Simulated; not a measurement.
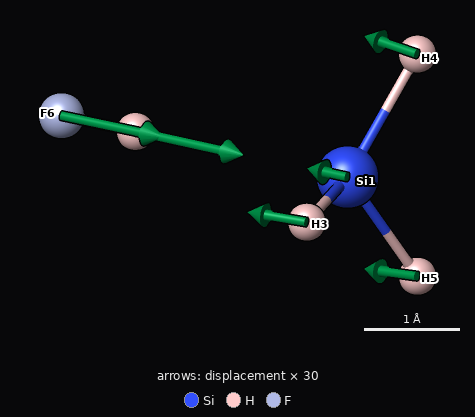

A relaxation of SiH4F (multiplicity 2). The starting structure is drawn; green arrows show the displacements, magnified 30 times. The two geometries are superimposed by the best rigid fit.

The picture is a ball-and-stick view, seen at a tilt.

The run was meant to prepare an end point of a later path (reaction) calculation, from a guessed geometry; whether the relaxed structure still is that end point isn't judged here.

Level of theory: UKS PBE0-D4/def2-SVP.

The input:
```yaml
crystal:
  periodic: [false, false, false]
  atoms:
    - { symbol: Si, position_ang: [0.000368, 0.0, -0.303835] }
    - { symbol: H, position_ang: [-0.000956, 0.0, 2.35546] }
    - { symbol: H, position_ang: [1.432068, 0.0, -0.716377] }
    - { symbol: H, position_ang: [-0.715389, 1.239843, -0.716694] }
    - { symbol: H, position_ang: [-0.715389, -1.239843, -0.716694] }
    - { symbol: F, position_ang: [0.000698, 0.0, 3.279539] }
magnetization:
  spin_polarized: true
  initial_magnetization: 1
basis:
  gaussian: { orbitals: def2-SVP }
hamiltonian:
  xc: pbe0
  dispersion: d4
relax:
  f_tol: 0.03
  max_steps: 50
```

Command:
```bash
dft run input.yaml --threads 1 --pin off --max-ram 2048MiB --backend cpu --events-out ev --progress --plain --runs-dir out
```

Q: What happened in the run?

A: Over 2 accepted moves (3 points after the start) the energy falls by 0.001 eV. Largest force component: 0.13 eV/Å at the start, 0.003 eV/Å at the end. The line search rejected the trial step at point 2 of the run, counted from 0. H2 moves most after the best rigid fit: 0.046 Å. By element the largest moves are H 0.046 Å, F 0.043 Å, Si 0.018 Å. The run took 6.3 s on 1 thread of Arm Neoverse V2, with other jobs on the host, peak memory 0.12 GiB.

Limits of the set-up: the start holds two separate molecules, 2.7 Å apart at their closest, whose relative position is a soft coordinate.
